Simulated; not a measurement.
## Geometry relaxation, with input and output: AlH₄ClO (part 1 of 2)

- system: AlH₄ClO
- method: RKS PBE0/6-31G*

It belongs to a series of runs on one base structure; here: end point B relaxed. Figures and captions count atoms from 1; the log counts them from 0 in places.

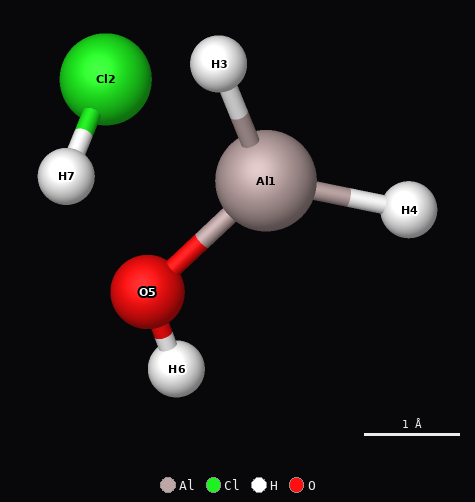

**Figure 1.** The starting structure (ball-and-stick view, seen at a tilt; atoms are numbered from 1 in the order of the input). Sticks mark near contacts.

### Input
```yaml
crystal:
  periodic: [false, false, false]
  atoms:
    - { symbol: Al, position_ang: [0.014722, -0.422561, -0.491814] }
    - { symbol: Cl, position_ang: [-0.006705, -0.111059, 2.922413] }
    - { symbol: H, position_ang: [1.39764, 0.332576, -0.623506] }
    - { symbol: H, position_ang: [-1.391794, 0.082899, -1.037989] }
    - { symbol: O, position_ang: [0.108815, -2.019754, 0.241414] }
    - { symbol: H, position_ang: [-0.702422, -2.540755, 0.230398] }
    - { symbol: H, position_ang: [0.269344, -1.259748, 2.303383] }
basis:
  gaussian: { orbitals: "6-31G*" }
hamiltonian:
  xc: pbe0
relax:
  f_tol: 0.03
  max_steps: 50
output:
  orbitals: {}
```

Command:
```bash
dft run input.yaml --threads 1 --pin off --max-ram 2048MiB --backend cpu --events-out ev --progress --plain --runs-dir out
```

### The program's output
```
The last accepted step is kept in [file] (removed where the run ends without a failure and the disk answers)
Engine: dft, aarch64-unknown-linux-gnu
Functional definition: PBE0
  parameter a = 0.25
  parameter kappa = 0.804
  parameter beta = 0.06672455060314922
  exchange = (1 - a)*pbe_x(kappa = kappa, mu = beta*pi^2/3) + a*exact_x
  correlation = pbe_c(beta = beta)
631 factors; integrals over basis functions are off by at most 5.1e-4 eV
mean field evaluation 1: about -21217.6010 eV, gradient 5.0e1 eV
mean field evaluation 2: about -21204.1859 eV, gradient 9.5e1 eV
mean field evaluation 4: about -21222.0371 eV, gradient 2.8e0 eV
mean field evaluation 8: about -21222.0680 eV, gradient 4.9e-2 eV
mean field -21222.06801965 eV, -779.8966148879 hartree, gradient 1.1e-5 eV, S^2 0.000000; 0 other end points of the search recorded, 0 dependent functions left out
the calculation of the forces begins
reference -21222.06805178 eV, -779.8966160685 hartree; 21, 21 occupied and 40, 40 virtual orbitals, 631 factors
relax step   1: F+E_penalty+E_count = -21222.06801965 eV  Δ(F+E_penalty+E_count) = +0.000e0 eV  max|allowed force component| = 9.243e-1 eV/Å  Δτ_max = 0.0000 Å  (24 SCF iters, accepted)
these checks for a lower state are left out or cut short: starts, cluster_reference, orbital_swaps, neighbouring_geometries, increment
631 factors; integrals over basis functions are off by at most 5.0e-4 eV
mean field evaluation 16: about -21222.0201 eV, gradient 4.7e0 eV
mean field -21222.14076019 eV, -779.8992880535 hartree, gradient 8.5e-6 eV, S^2 0.000000; 0 other end points of the search recorded, 0 dependent functions left out
[... from here on the field's lines of each further geometry are left out, up to the last ...]
relax step   2: F+E_penalty+E_count = -21222.14076019 eV  Δ(F+E_penalty+E_count) = -7.274e-2 eV  max|allowed force component| = 3.032e-1 eV/Å  Δτ_max = 0.1948 Å  (26 SCF iters, accepted)
relax step   3: F+E_penalty+E_count = -21222.15501365 eV  Δ(F+E_penalty+E_count) = -1.425e-2 eV  max|allowed force component| = 2.951e-1 eV/Å  Δτ_max = 0.1935 Å  (27 SCF iters, accepted)
relax step   4: F+E_penalty+E_count = -21222.17363734 eV  Δ(F+E_penalty+E_count) = -1.862e-2 eV  max|allowed force component| = 2.073e-1 eV/Å  Δτ_max = 0.0859 Å  (23 SCF iters, accepted)
relax step   5: F+E_penalty+E_count = -21222.19716299 eV  Δ(F+E_penalty+E_count) = -2.353e-2 eV  max|allowed force component| = 3.690e-1 eV/Å  Δτ_max = 0.1958 Å  (26 SCF iters, accepted)
relax step   6: F+E_penalty+E_count = -21222.21643642 eV  Δ(F+E_penalty+E_count) = -1.927e-2 eV  max|allowed force component| = 5.095e-1 eV/Å  Δτ_max = 0.1977 Å  (28 SCF iters, accepted)
relax step   7: F+E_penalty+E_count = -21222.27193063 eV  Δ(F+E_penalty+E_count) = -5.549e-2 eV  max|allowed force component| = 4.224e-1 eV/Å  Δτ_max = 0.0606 Å  (24 SCF iters, accepted)
relax step   8: F+E_penalty+E_count = -21222.54059913 eV  Δ(F+E_penalty+E_count) = -2.687e-1 eV  max|allowed force component| = 1.389e0 eV/Å  Δτ_max = 0.1992 Å  (26 SCF iters, accepted)
relax step   9: F+E_penalty+E_count = -21222.94827005 eV  Δ(F+E_penalty+E_count) = -4.077e-1 eV  max|allowed force component| = 1.356e0 eV/Å  Δτ_max = 0.1948 Å  (27 SCF iters, accepted)
relax step  10: F+E_penalty+E_count = -21223.17134887 eV  Δ(F+E_penalty+E_count) = -2.231e-1 eV  max|allowed force component| = 2.489e0 eV/Å  Δτ_max = 0.1992 Å  (27 SCF iters, accepted)
relax step  11: F+E_penalty+E_count = -21223.03480094 eV  Δ(F+E_penalty+E_count) = +1.365e-1 eV  max|allowed force component| = 3.547e0 eV/Å  Δτ_max = 0.1947 Å  (27 SCF iters, rejected (line search))
relax step  12: F+E_penalty+E_count = -21223.33476877 eV  Δ(F+E_penalty+E_count) = -1.634e-1 eV  max|allowed force component| = 5.390e-1 eV/Å  Δτ_max = 0.0949 Å  (27 SCF iters, accepted)
relax step  13: F+E_penalty+E_count = -21223.39220211 eV  Δ(F+E_penalty+E_count) = -5.743e-2 eV  max|allowed force component| = 3.151e-1 eV/Å  Δτ_max = 0.0999 Å  (27 SCF iters, accepted)
relax step  14: F+E_penalty+E_count = -21223.41764299 eV  Δ(F+E_penalty+E_count) = -2.544e-2 eV  max|allowed force component| = 2.168e-1 eV/Å  Δτ_max = 0.1499 Å  (26 SCF iters, accepted)
relax step  15: F+E_penalty+E_count = -21223.42015297 eV  Δ(F+E_penalty+E_count) = -2.510e-3 eV  max|allowed force component| = 1.258e-1 eV/Å  Δτ_max = 0.0853 Å  (26 SCF iters, accepted)
relax step  16: F+E_penalty+E_count = -21223.42587337 eV  Δ(F+E_penalty+E_count) = -5.720e-3 eV  max|allowed force component| = 9.739e-2 eV/Å  Δτ_max = 0.0494 Å  (27 SCF iters, accepted)
relax step  17: F+E_penalty+E_count = -21223.42670548 eV  Δ(F+E_penalty+E_count) = -8.321e-4 eV  max|allowed force component| = 6.263e-2 eV/Å  Δτ_max = 0.0232 Å  (27 SCF iters, accepted)
relax step  18: F+E_penalty+E_count = -21223.42736957 eV  Δ(F+E_penalty+E_count) = -6.641e-4 eV  max|allowed force component| = 7.858e-2 eV/Å  Δτ_max = 0.0439 Å  (27 SCF iters, accepted)
relax step  19: F+E_penalty+E_count = -21223.42706000 eV  Δ(F+E_penalty+E_count) = +3.096e-4 eV  max|allowed force component| = 2.225e-1 eV/Å  Δτ_max = 0.0523 Å  (26 SCF iters, rejected (line search))
relax step  20: F+E_penalty+E_count = -21223.42772726 eV  Δ(F+E_penalty+E_count) = -3.577e-4 eV  max|allowed force component| = 1.340e-2 eV/Å  Δτ_max = 0.0261 Å  (26 SCF iters, accepted)
relax step  21: F+E_penalty+E_count = -21223.42783982 eV  Δ(F+E_penalty+E_count) = -1.126e-4 eV  max|allowed force component| = 5.696e-2 eV/Å  Δτ_max = 0.0400 Å  (26 SCF iters, accepted)
relax step  22: F+E_penalty+E_count = -21223.42786595 eV  Δ(F+E_penalty+E_count) = -2.613e-5 eV  max|allowed force component| = 3.816e-2 eV/Å  Δτ_max = 0.0055 Å  (21 SCF iters, accepted)
the calculation of the forces begins
reference -21223.42794155 eV, -779.9465910958 hartree; 21, 21 occupied and 40, 40 virtual orbitals, 631 factors
relax step  23: F+E_penalty+E_count = -21223.42791056 eV  Δ(F+E_penalty+E_count) = -4.461e-5 eV  max|allowed force component| = 4.849e-3 eV/Å  Δτ_max = 0.0034 Å  (18 SCF iters, accepted)
```

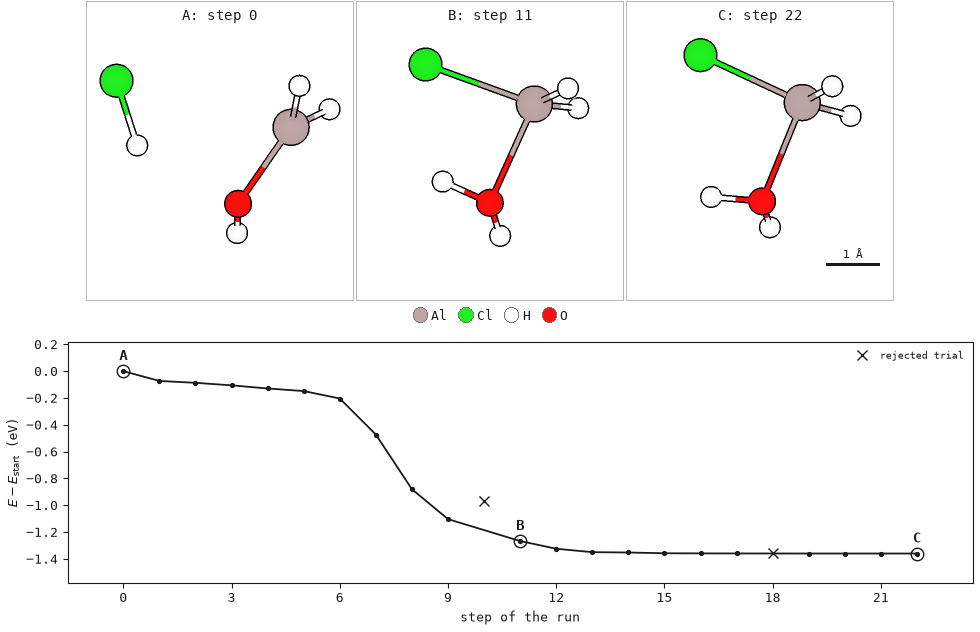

**Figure 2.** Frames of the relaxation (ball-and-stick view, seen at a tilt) above the curves, on which the letters mark them (the first geometry is step 0 here and step 1 in the log).

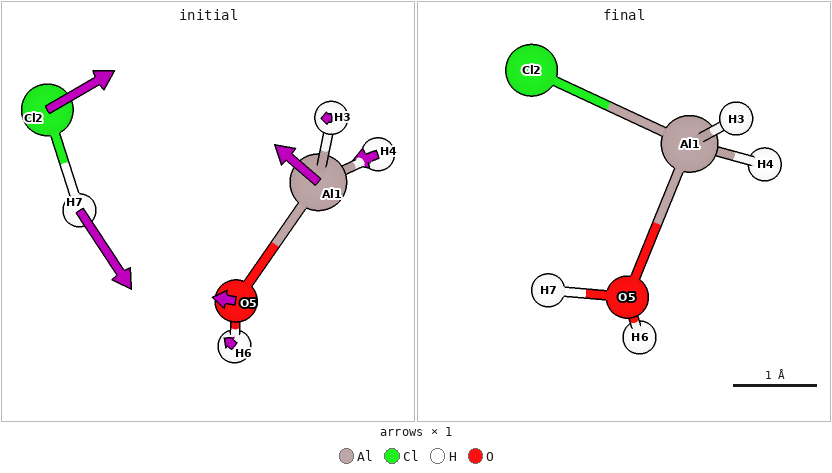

**Figure 3.** Before (left) and after (right) the relaxation, at one scale (ball-and-stick view, seen at a tilt). The pink arrows give the displacements, at true length. The energy falls by 1.360 eV in 22 geometry steps. The largest force component goes from 0.92 to 0.0048 eV/Å. The line search rejected the trial steps at points 10, 18 (counted from 0) and went back. The atom that moves furthest after the best rigid fit is H7 (1.17 Å). Largest moves by element: H 1.17 Å, Cl 0.97 Å, Al 0.72 Å, O 0.31 Å. Among the contacts that change: Cl2–H7 1.334 → 2.768 Å, Al1–Cl2 3.428 → 2.162 Å, O5–H7 2.203 → 0.973 Å, Al1–O5 1.760 → 2.019 Å. New bonds form: Al1–Cl2 (3.43 → 2.16 Å), O5–H7 (2.20 → 0.97 Å). Bonds break: Cl2–H7 (1.33 → 2.77 Å). Among the angles that change: H4–Al1–O5 118.6° → 97.4°, H3–Al1–O5 114.9° → 104.3°, Al1–O5–H6 116.1° → 110.4°. (Atoms are counted from 1 in the order of the input.)

```
631 factors; integrals over basis functions are off by at most 6.1e-4 eV
mean field -21223.42791056 eV, -779.9465899570 hartree, gradient 8.4e-5 eV, S^2 0.000000; 1 other end points of the search recorded, 0 dependent functions left out
the calculation of the forces begins
reference -21223.42794155 eV, -779.9465910958 hartree; 21, 21 occupied and 40, 40 virtual orbitals, 631 factors
Total energy: -21223.42794155 eV, -779.9465910958 hartree
Atom 0 at     0.052053    -0.053746     0.131557 Å, force     0.001750     0.002281     0.003117 eV/Å
Atom 1 at    -0.156782     0.504402     2.210147 Å, force    -0.001197     0.003086     0.002059 eV/Å
Atom 2 at     1.478074     0.257478    -0.489175 Å, force    -0.000252    -0.002589    -0.000893 eV/Å
Atom 3 at    -1.306067    -0.050564    -0.704471 Å, force     0.000735    -0.003494     0.000582 eV/Å
Atom 4 at     0.104294    -2.031444     0.536189 Å, force    -0.002343     0.002458    -0.004849 eV/Å
Atom 5 at    -0.763684    -2.432827     0.372343 Å, force     0.000943    -0.000715     0.000405 eV/Å
Atom 6 at     0.281713    -2.131701     1.487709 Å, force     0.000364    -0.001026    -0.000421 eV/Å
Dipole moment:    -0.175108    -0.958855    -0.052069 e Å
```

### Trajectory as extended XYZ (Å, eV, eV/Å), 23 frames, from step=1 to step=23
```
7
Properties=species:S:1:pos:R:3:forces:R:3 step=1 energy=-21222.06802
Al    0.0147   -0.4226   -0.4918    0.0463  -0.5327   0.2941
Cl   -0.0067   -0.1111    2.9224    0.2269  -0.9243  -0.5461
H     1.3976    0.3326   -0.6235   -0.0037   0.0066   0.0064
H    -1.3918    0.0829   -1.0380    0.0106  -0.0255   0.0029
O     0.1088   -2.0198    0.2414   -0.0323   0.6476  -0.0714
H    -0.7024   -2.5408    0.2304   -0.0125  -0.0123   0.0113
H     0.2693   -1.2597    2.3034   -0.2354   0.8405   0.3027
7
Properties=species:S:1:pos:R:3:forces:R:3 step=2 energy=-21222.14076
Al    0.0210   -0.4151   -0.4457    0.0368  -0.0044   0.3032
Cl    0.0071   -0.1787    2.7801    0.0421   0.0006   0.0504
H     1.4005    0.3450   -0.5822   -0.0049  -0.0193  -0.0420
H    -1.3839    0.0675   -1.0153    0.0249  -0.0747  -0.0467
O     0.0994   -1.9539    0.3875   -0.1696  -0.0362  -0.2331
H    -0.6854   -2.5153    0.3055    0.1474   0.0732   0.0948
H     0.2310   -1.2880    2.1145   -0.0767   0.0608  -0.1266
7
Properties=species:S:1:pos:R:3:forces:R:3 step=3 energy=-21222.15501
Al    0.0167   -0.3889   -0.3277    0.1234   0.0630  -0.2412
Cl    0.0708   -0.1713    2.7275   -0.0616   0.1833  -0.0247
H     1.4036    0.3444   -0.5326   -0.0484   0.0149   0.0637
H    -1.3744    0.0256   -0.9860    0.0171  -0.0035   0.1221
O     0.1182   -1.9866    0.3881   -0.1979   0.0472   0.0874
H    -0.6846   -2.5223    0.3240    0.0944  -0.0099   0.0346
H     0.1394   -1.2393    1.9511    0.0729  -0.2951  -0.0418
7
Properties=species:S:1:pos:R:3:forces:R:3 step=4 energy=-21222.17364
Al    0.0243   -0.3916   -0.3264    0.0573   0.1858  -0.0437
Cl    0.0407   -0.1574    2.6483   -0.0362   0.2073   0.0421
H     1.4076    0.3502   -0.5144   -0.0227  -0.0112   0.0028
H    -1.3754    0.0354   -0.9538    0.0213  -0.0160   0.0577
O     0.1131   -1.9838    0.4018    0.1195   0.0178   0.0258
H    -0.6860   -2.5146    0.3420   -0.1622  -0.1875   0.0000
H     0.1654   -1.2767    1.9468    0.0230  -0.1961  -0.0848
7
Properties=species:S:1:pos:R:3:forces:R:3 step=5 energy=-21222.19716
Al    0.0333   -0.3868   -0.2625   -0.0108   0.3690   0.1199
Cl    0.0203   -0.0894    2.4658   -0.0047  -0.0412  -0.0123
H     1.4147    0.3548   -0.4514    0.0193  -0.0395  -0.0987
H    -1.3747    0.0453   -0.8630    0.0117  -0.0070   0.0023
O     0.1141   -2.0105    0.4057    0.1130  -0.2779   0.1117
H    -0.6899   -2.5366    0.3405   -0.0694  -0.1227  -0.0342
H     0.1719   -1.3151    1.9093   -0.0590   0.1192  -0.0888
7
Properties=species:S:1:pos:R:3:forces:R:3 step=6 energy=-21222.21644
Al    0.0442   -0.3680   -0.1567   -0.0339   0.5095  -0.1494
Cl   -0.0019   -0.0267    2.2796   -0.0306   0.0567   0.3765
H     1.4303    0.3473   -0.4073    0.0416  -0.0742  -0.1946
H    -1.3699    0.0544   -0.7479    0.0026  -0.0098  -0.0383
O     0.1232   -2.0445    0.4237    0.1136  -0.3362   0.3448
H    -0.6812   -2.5702    0.3336    0.0063  -0.0543  -0.0308
H     0.1449   -1.3307    1.8195   -0.0997  -0.0917  -0.3081
```

The PBE0/6-31G* relaxation behind this (7 atoms in its input) took 60 s on one thread of Arm Neoverse V1, with a peak memory of 0.13 GiB. The host was shared, so the time is rough. The program was a development build.
